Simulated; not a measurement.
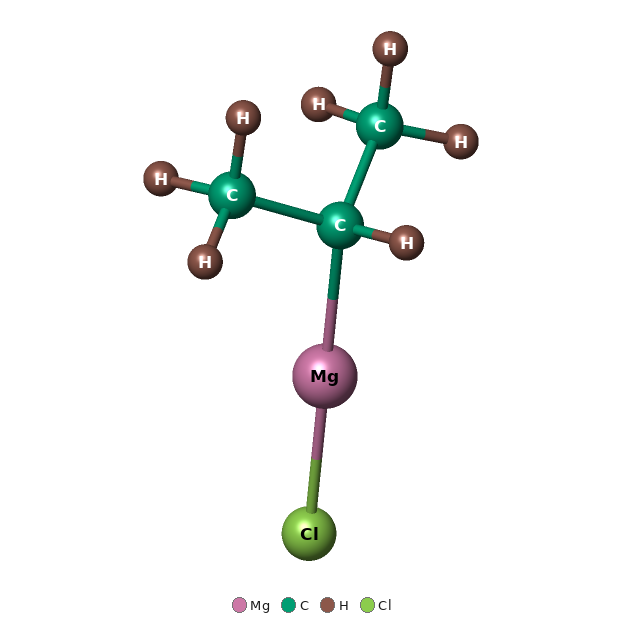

Harmonic vibrations computed with RKS PBE0-D4/def2-TZVP at a stationary point of the same level.

### Is this a minimum or a saddle point?

A minimum: no imaginary frequency, and the lowest mode lies at 56 cm⁻¹.

### List the wavenumbers.

30 modes: 56, 70, 199, 212, 248, 253, 351, 396, 585, 893, 915, 952, 987, 1097, 1168, 1201, 1329, 1392, 1410, 1473, 1488, 1491, 1500, 2991, 2993, 3005, 3059, 3059, 3092, 3093 cm⁻¹.

The PBE0-D4/def2-TZVP vibrational analysis behind this (12 atoms in its input) took 78 s (wall time) on 8 threads (processor not recorded). The program was a development build.
